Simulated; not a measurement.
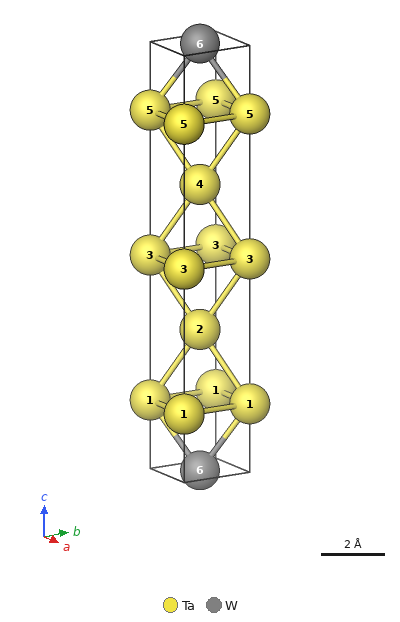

The structure as given in the input (ball-and-stick view of the cell of the calculation, seen slightly off an axis; atoms are numbered from 1 in the order of the input). An atom can appear more than once, as a periodic image. Near neighbours in the periodic cell (some may lie outside the picture): Ta has 6 Ta at 2.86 to 2.88 Å and 2 W at 2.78 Å; Ta has 8 Ta at 2.86 to 2.88 Å; W has 4 Ta at 2.78 Å and 4 W at 2.86 Å.

# Band-structure calculation of Ta5W

The run: band-structure calculation of Ta5W (Cmmm, 6 atoms in the cell). Method and program: DFT PBE, scalar-relativistic, plane waves, PAW, no spin polarisation.

The structure was made by a generator, so it may or may not be a known phase. Figures and captions count atoms from 1; the log counts them from 0 in places.

**Input file**
```yaml
crystal:
  lattice:
    - [1.6420688, -2.3373957, 0.0]
    - [1.6420688, 2.3373957, 0.0]
    - [0.0, 0.0, 13.9541769]
  atoms:
    - { symbol: Ta, position: [0.0, 0.0, 0.16039] }
    - { symbol: Ta, position: [0.5, 0.5, 0.330145] }
    - { symbol: Ta, position: [0.0, 0.0, 0.5] }
    - { symbol: Ta, position: [0.5, 0.5, 0.669855] }
    - { symbol: Ta, position: [0.0, 0.0, 0.83961] }
    - { symbol: W, position: [0.5, 0.5, 0.0] }
basis:
  ecutwfc: 420
kpoints:
  mp_grid: { grid: [14, 14, 4] }
  band_path:
    path:
      - [[0.0, 0.0, 0.0], [-0.5, 0.5, 0.0], [-0.37338382, 0.62661618, 0.0]]
      - [[0.37338382, 0.37338382, 0.0], [0.0, 0.0, 0.0], [0.0, 0.0, 0.5], [0.37338382, 0.37338382, 0.5]]
      - [[-0.37338382, 0.62661618, 0.5], [-0.5, 0.5, 0.5], [-0.5, 0.5, 0.0]]
      - [[0.0, 0.0, 0.0], [0.0, 0.5, 0.0], [0.0, 0.5, 0.5], [0.0, 0.0, 0.5], [-0.5, 0.5, 0.5]]
    npoints: 14
hamiltonian:
  xc: pbe
scf:
  occupations: { method: gaussian, width: 0.1 }
  n_extra_bands: 15
output:
  forces: true
  stress: true
  eigenvalues: true
  populations: true
  dos: { projected: true, de: 0.02, nscf_kmesh: { grid: [17, 17, 5] } }
  bader: true
  write_density: true
  write_potential: true
  elf: true
  volumetric_format: npy
```

Run on 4 threads of Arm Neoverse V2, 24 GiB of memory available, shared host.

Launch command:
```bash
dft run input.yaml --threads 4 --pin off --max-ram 8192MiB --backend cpu --events-out ev --progress --plain --runs-dir out
```

**Log**
```
scf.n_extra_bands = 15 over 40 filled bands (N_el = 79.0): the run solves 55 bands
Engine: dft, aarch64-unknown-linux-gnu
Pseudopotentials: kind: paw
Pseudopotential: Ta, paw, valence charge 13, recommended cutoff 420 eV (normal), Ta.paw
Pseudopotential: W, paw, valence charge 14, recommended cutoff 420 eV (normal), W.paw
Functional definition: PBE
  parameter kappa = 0.804
  parameter beta = 0.06672455060314922
  exchange = pbe_x(kappa = kappa, mu = beta*pi^2/3)
  correlation = pbe_c(beta = beta)
Crystal: 6 atoms, lattice volume = 107.117 Å³
Basis set: ecut = 420 eV, 2105 PW (Γ), exchange–correlation on 40×40×192 points (8 copies of the dense FFT grid, shifted against one another)
Bands: 55, of which v1, the nominal top of the filled ones, is band 40 counted from 1 (39 counted from 0)
Symmetry: 8 space group operations
Space group: Cmmm (ITA 65), of the structure as read, at distance tolerance 4.7e-5 Å
k-points: 171 of 784
Non-local potential: Ta, projectors of the file, l = 0: 3, l = 1: 2, l = 2: 2, l = 3: 1
Non-local potential: W, projectors of the file, l = 0: 3, l = 1: 2, l = 2: 2, l = 3: 1
PAW form: soft (Blöchl's): semilocal exchange-correlation on the pseudo side does not see the compensation charge
PAW one-centre angular grid: Ta, 590 points (default); XC on 64 Gauss nodes
PAW one-centre angular grid: W, 590 points (default); XC on 64 Gauss nodes
Initial density: superposition of atomic densities (neutral atoms: chi_scale 0, normalization atom), corrected by the library's trained network
Initial wavefunctions: pseudopotential atomic-orbital guess
Functional: x = pbe(κ = 0.804, μ = 0.2195149727645171), c = pbe(β = 0.06672455060314922)
SCF iter   1: F=—  HF=-60046.212967 eV  |F-HF|=—  |Δ(HF+E_count)|=         —  Δρ=5.19e-3  dr2=5.72e-1  ethr=1.77e-3  ⟨swp⟩=5.0  Hψ=35350  notcnv=0  defer=176
preconditioner: auto → Kerker (q_TF=auto, 2.593 Å⁻¹)  [metal: Δε(μ)=0.008 eV  Ē_g=5.590 eV  σ=0.100 eV  W_gap=0.04  n_scr=30 (ndim 8)  ℏωp=20.0 eV  f_vac=0.000  D(μ)=6.11/eV (n_scr^D=64)]
SCF iter   2: F=—  HF=-60046.202861 eV  |F-HF|=—  |Δ(HF+E_count)|=   1.01e-2  Δρ=2.78e-3  dr2=1.62e-1  ethr=7.24e-4  ⟨swp⟩=1.0  Hψ=10944  notcnv=0  defer=264
SCF iter   3: F=—  HF=-60046.198951 eV  |F-HF|=—  |Δ(HF+E_count)|=   3.91e-3  Δρ=4.06e-4  dr2=9.64e-5  ethr=2.05e-4  ⟨swp⟩=1.0  Hψ=7973  notcnv=0  defer=264
SCF iter   4: F=—  HF=-60046.198898 eV  |F-HF|=—  |Δ(HF+E_count)|=   5.25e-5  Δρ=6.83e-5  dr2=1.47e-5  ethr=1.22e-7  ⟨swp⟩=2.0  Hψ=10754  notcnv=0  defer=270
SCF iter   5: F=—  HF=-60046.198898 eV  |F-HF|=—  |Δ(HF+E_count)|=   4.10e-7  Δρ=1.12e-5  dr2=3.74e-7  ethr=1.87e-8  ⟨swp⟩=1.3  Hψ=8149  notcnv=0  defer=274
SCF iter   6: F=-60046.198898 eV  HF=-60046.198898 eV  |F-HF|=3.38e-9  |Δ(HF+E_count)|=   1.82e-8  Δρ=2.32e-6  dr2=6.32e-9  ethr=1.27e-10  ⟨swp⟩=13.1  Hψ=59636  notcnv=0
SCF 1 converged in 6 iterations: F = -60046.198898 eV  dr2 = 6.32e-9
  greatest PAW one-centre occupation: 1.000 electrons in one spin orbital (limit 2), on the W atom at site 5 (counted from 0), in its partial waves of l = 0
NSCF: frozen V_eff on 158 k-points
NSCF: frozen V_eff on 243 k-points
SCF converged after 6 iterations
Free energy (F): -60046.198898 eV
Harris-Foulkes:  -60046.198898 eV  (|F-HF|=3.38e-9)
Internal energy: -60046.168879 eV  (E = F + TS)
E sigma→0 (E₀):  -60046.183888 eV
Entropy (-TS):   -0.030019 eV (-5.003 meV/atom)
Fermi energy:    18.890202 eV
--- Per-component energies (eV) ---
  E_band       = -624.567779
  E_kinetic    = 2277.933213
  E_local      = -3492.899768  (includes V_loc(G=0)·N_el)
  E_nonlocal   = 75.044104
  E_hartree    = 1231.853479
  E_xc         = -1358.629720
  E_vxc        = -1258.255182  (∫ρ·V_xc dr)
  E_paw        = -50545.783713  (= ΣΔE_a)
  E_vpaw       = -690.096852  (= ΣTr[D̂ρ^β])
  E_aug_tail   = 0.000703  (compensation charges beyond the density's cutoff)
  E_ewald      = -8233.687177
  E_smearing   = -0.030019  (= −TS)
  E_closure    = 0.000000  (closes the sum)
  Σ components = -60046.198898   (vs F -60046.198898, Δ=0.00e0)
--- Forces (eV/Å), atoms counted from 1 ---
  atom   1  Ta     0.00000000     0.00000000    -0.00068543
  atom   2  Ta     0.00000000     0.00000000    -0.00074902
  atom   3  Ta    -0.00000000     0.00000000     0.00000000
  atom   4  Ta     0.00000000     0.00000000     0.00074902
  atom   5  Ta     0.00000000     0.00000000     0.00068543
  atom   6  W      0.00000000     0.00000000     0.00000000
  max |Σ_I F_I| component: 1.08e-19 eV/Å
--- Stress (GPa, compression-positive) ---
        0.022382       0.000000       0.000000
        0.000000       0.000846       0.000000
        0.000000       0.000000      -0.008061
  P = ⅓ Tr σ = 0.0051 GPa (0.051 kbar)
--- Band table (eV; the first three rows and the last of 171) ---
  k-point 0: bands = ["-54.4784", "-48.1920", "-48.1772", "-48.1520", "-48.1233", "-48.1006", "-18.7763", "-18.4877", "-18.3369", "-15.2158", "-15.0408", "-14.7271", "-14.4859", "-14.4762", "-14.4242", "-14.3376", "-14.2537", "-14.2526", "-14.1817", "-14.1665", "-14.1663", "-14.1431", "-14.1396", "-14.1391", "10.8309", "11.9507", "12.1302", "13.9389", "14.1253", "14.4225", "16.8531", "17.6853", "17.8781", "18.5755", "18.7653", "18.9062", "18.9115", "18.9634", "19.0706", "19.1582", "19.3730", "19.5262", "20.4473", "20.4979", "20.8986", "21.2579", "21.6379", "22.1525", "22.3941", "22.5689", "22.6555", "22.8100", "22.9708", "22.9973", "23.2276"]
  k-point 1: bands = ["-54.4784", "-48.1921", "-48.1770", "-48.1522", "-48.1232", "-48.1007", "-18.7763", "-18.4877", "-18.3369", "-15.2216", "-15.0249", "-14.7492", "-14.4772", "-14.4685", "-14.4217", "-14.3407", "-14.2591", "-14.2505", "-14.1824", "-14.1665", "-14.1663", "-14.1431", "-14.1396", "-14.1391", "10.8969", "11.5697", "12.5964", "13.6651", "14.1956", "14.4590", "16.8557", "17.6164", "18.0098", "18.5186", "18.5520", "18.8612", "19.0958", "19.1057", "19.1415", "19.1991", "19.4158", "19.4797", "20.2322", "20.2441", "21.2877", "21.3367", "21.6379", "22.1954", "22.3796", "22.5499", "22.7214", "22.7580", "22.9227", "22.9665", "23.0190"]
  k-point 2: bands = ["-54.4784", "-48.1922", "-48.1768", "-48.1524", "-48.1231", "-48.1007", "-18.7763", "-18.4877", "-18.3369", "-15.2267", "-15.0081", "-14.7713", "-14.4780", "-14.4521", "-14.4191", "-14.3438", "-14.2652", "-14.2484", "-14.1830", "-14.1665", "-14.1663", "-14.1431", "-14.1396", "-14.1391", "11.0100", "11.3230", "13.1124", "13.2144", "14.2186", "14.4887", "16.8584", "17.5738", "18.1829", "18.3491", "18.5160", "18.7606", "19.1243", "19.1676", "19.2664", "19.3886", "19.4348", "19.5554", "19.9075", "20.0786", "21.3150", "21.6380", "21.9304", "22.2155", "22.2245", "22.4288", "22.4955", "22.7101", "22.7658", "22.9641", "23.0598"]
  k-point 170: bands = ["-54.4089", "-48.0781", "-48.0676", "-48.0494", "-48.0270", "-48.0096", "-19.0903", "-18.7962", "-18.6252", "-15.2988", "-15.2460", "-15.1735", "-15.0807", "-15.0143", "-14.9113", "-14.8986", "-14.8418", "-14.7548", "-14.7521", "-14.6436", "-14.5826", "-14.5686", "-14.3672", "-14.2326", "14.3954", "14.8287", "14.8735", "14.9289", "15.3214", "15.3308", "15.8292", "15.8878", "16.8146", "16.8744", "17.0666", "17.8139", "19.4438", "19.6265", "19.8060", "20.0072", "20.2655", "20.6248", "21.8828", "21.8889", "23.7524", "23.9014", "23.9548", "24.0794", "24.1888", "24.3363", "24.4127", "25.8370", "26.0281", "26.1848", "26.4693"]
--- Löwdin populations: 6 sites ---
  site symbol       q [e]
     0     Ta     12.9106
     1     Ta     12.9204
     2     Ta     12.9212
     3     Ta     12.9204
     4     Ta     12.9106
     5      W     13.8528
  spilling = 0.007139 (of n_electrons = 79.000000)
--- Bader charges: 6 sites ---
  site symbol  charge [e]  shift [e]
     0     Ta      0.2235     0.0001
     1     Ta     -0.0046     0.0000
     2     Ta     -0.0102     0.0000
     3     Ta     -0.0046     0.0000
     4     Ta      0.2235     0.0001
     5      W     -0.4277     0.0002
  estimated error of the sums over rays = 4.2e-4 e
```

**File bader_charges.tsv**
```
# site	symbol	x_ang	y_ang	z_ang	partial_charge_e	electrons	volume_ang3	relative_density_drop	shared_charge_e	partial_wave_shift_e
# quadrature_error_electrons = 4.2e-4
0	Ta	0.0000	0.0000	2.2381	0.22351	72.77649	16.98	-	0.22351	0.00009
1	Ta	1.6421	0.0000	4.6069	-0.00457	73.00457	18.20	-	-0.00457	0.00000
2	Ta	0.0000	0.0000	6.9771	-0.01023	73.01023	18.23	-	-0.01023	0.00000
3	Ta	1.6421	0.0000	9.3473	-0.00457	73.00457	18.20	-	-0.00457	0.00000
4	Ta	0.0000	0.0000	11.7161	0.22352	72.77648	16.98	-	0.22352	0.00009
5	W	1.6421	0.0000	0.0000	-0.42767	74.42767	18.52	-	-0.42767	0.00019
```

**File populations.tsv**
```
# site	symbol	l	j	q
# orbitals = lowdin
# n_electrons = 79.000000
# spilling = 0.007139
0	Ta	0_5S	-	1.951118
0	Ta	0_6S	-	0.864172
0	Ta	1_5P	-	5.979972
0	Ta	2_5D	-	4.115311
1	Ta	0_5S	-	1.950441
1	Ta	0_6S	-	0.862176
1	Ta	1_5P	-	5.978771
1	Ta	2_5D	-	4.129029
2	Ta	0_5S	-	1.950377
2	Ta	0_6S	-	0.859072
2	Ta	1_5P	-	5.978596
2	Ta	2_5D	-	4.133182
3	Ta	0_5S	-	1.950441
3	Ta	0_6S	-	0.862176
3	Ta	1_5P	-	5.978771
3	Ta	2_5D	-	4.129029
4	Ta	0_5S	-	1.951118
4	Ta	0_6S	-	0.864172
4	Ta	1_5P	-	5.979972
4	Ta	2_5D	-	4.115311
5	W	0_5S	-	1.960166
5	W	0_6S	-	0.872545
5	W	1_5P	-	5.984512
5	W	2_5D	-	5.035568
```

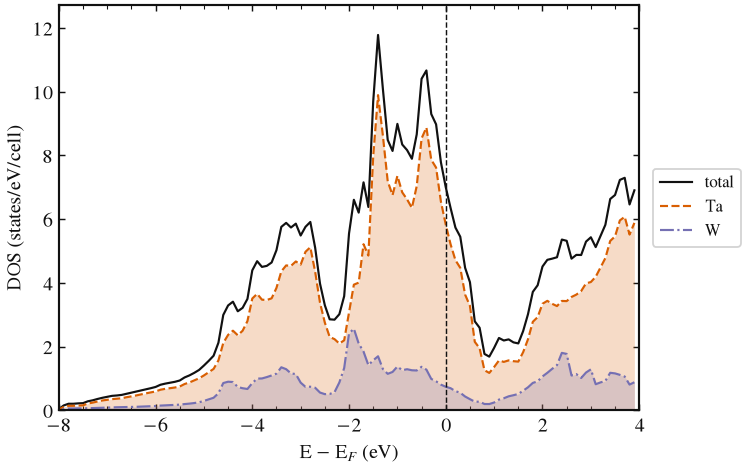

Density of states (projected on Löwdin-orthogonalised atomic shells), with energies from the Fermi level. There are states at the Fermi level: a metal at this level of theory.

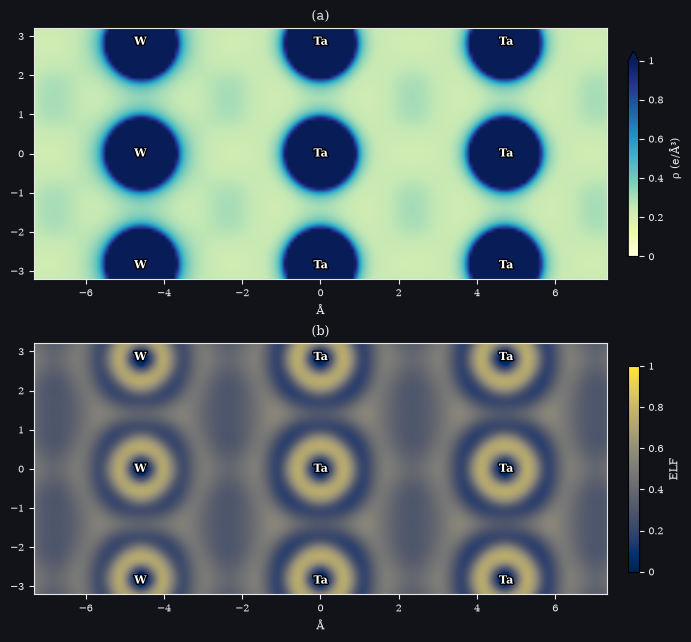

(a) valence charge density (pseudo); (b) ELF on the (11̄0) plane of the conventional cell. The section cuts through Ta and W sites. Ta–Ta (2.86 Å): ρ at the midpoint is about 0.3 e/Å³; the ELF is about 0.30 at the midpoint; no shared electron pair. W–W (2.86 Å): ρ at the midpoint is about 0.34 e/Å³; the ELF is about 0.35 at the midpoint, as expected for nearly free electrons, as in a simple metal. Away from the nuclei the density in this plane falls to 0.22 e/Å³ at its lowest.5. The strong features right at Ta and W lie inside the PAW spheres (semicore, d or f shells) and say nothing about bonding. The fields are those of the smooth PAW valence density.

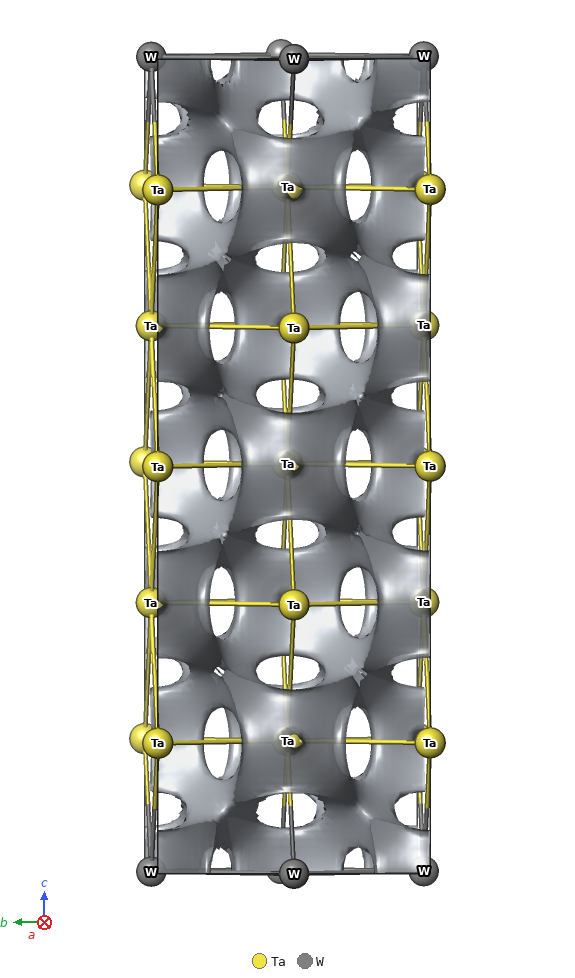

Isosurface of the ELF at 0.4 (grey), seen at an oblique angle. Core shells and regions of very low density are left out. Sticks mark near contacts. The outline is the cell set on symmetry axes. Along the contacts the grid gives the following. Ta–W (2.78 Å): the ELF is about 0.35 at the midpoint (nearly free electrons, as in a simple metal). Ta–Ta (2.86 Å): the ELF is about 0.30 at the midpoint (no localised pair between them).

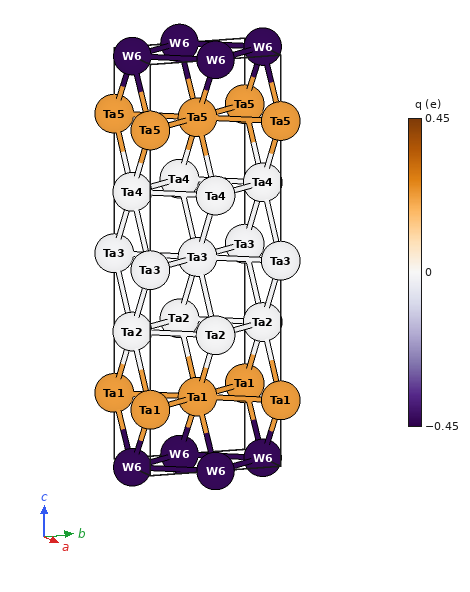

Bader charges, as the colour of each atom (ball-and-stick view of the cell 2 times as large as that of the calculation, set on its symmetry axes, seen slightly off an axis; atoms are numbered from 1 in the order of the input). By element: Ta −0.01 to +0.22 and W −0.43 e.

**Results in brief**

| quantity | value |
| --- | --- |
| outcome | converged |
| space group (tolerance 0.01 Å) | Cmmm (65) |
| electrons treated | 79 |
| free energy | −60046.1989 eV |
| Fermi energy | 18.890 eV |
| gap on the k-point mesh | none (metallic) |
| pressure | 0.01 GPa |
| largest force (length of the vector) | 0.001 eV/Å |
| wall time | 47 s (CPU time 3.1 min) |
| peak memory | 1.2 GiB |

Spin–orbit coupling is left out, which matters for Ta and W.
